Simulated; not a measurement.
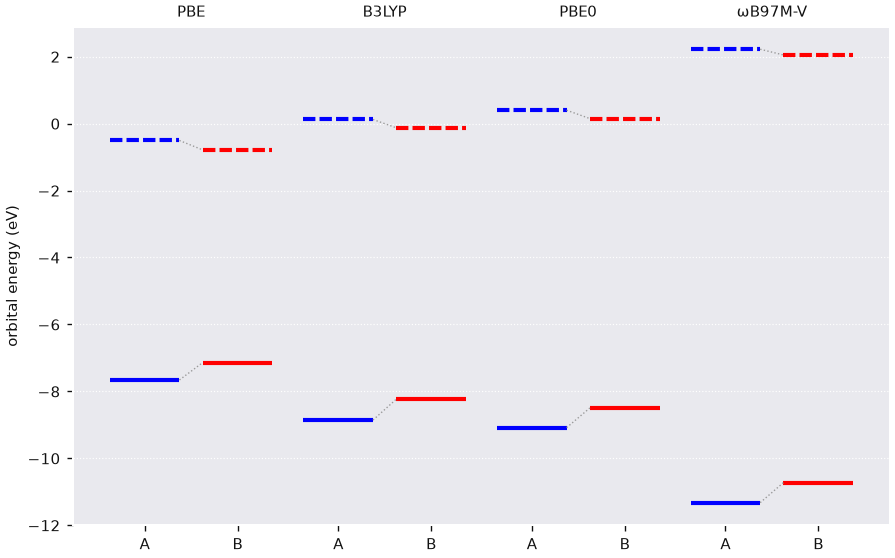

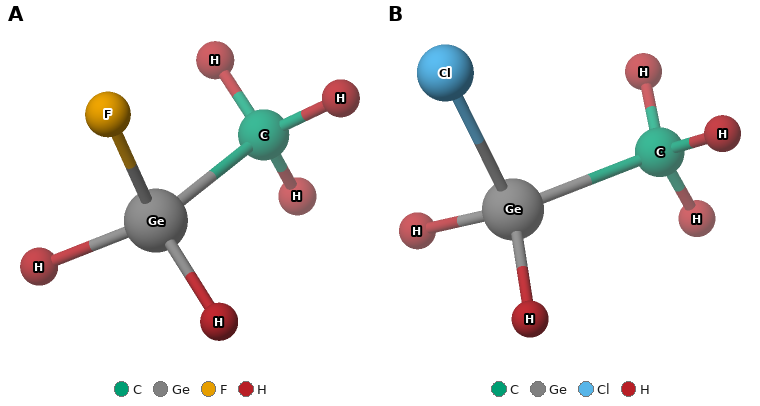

One change: A, CH₅FGe (SMILES [CH3][GeH2][F]), becomes B, CH₅ClGe (SMILES [CH3][GeH2][Cl]). F on Ge is replaced by Cl. HOMO (solid) and LUMO (dashed) computed in def2-TZVPP at PBE0-D4/def2-TZVP geometries, both minima by their frequencies, gas phase. Empty levels above zero depend strongly on the basis.

What does the change do to HOMO and LUMO?

PBE: the HOMO rises by 0.52 eV, the LUMO falls by 0.28 eV, and the separation goes from 7.15 to 6.36 eV. B3LYP: the HOMO rises by 0.62 eV, the LUMO falls by 0.25 eV, and the separation goes from 8.98 to 8.11 eV. PBE0: the HOMO rises by 0.59 eV, the LUMO falls by 0.25 eV, and the separation goes from 9.48 to 8.65 eV. ωB97M-V: the HOMO rises by 0.60 eV, the LUMO falls by 0.17 eV, and the separation goes from 13.55 to 12.78 eV.

Do the functionals agree on the effect?

They agree on the direction for both levels; the HOMO shift lies between 0.52 and 0.62 eV and the LUMO shift between −0.28 and −0.17 eV, while the separations themselves differ by up to 6.4 eV between functionals.
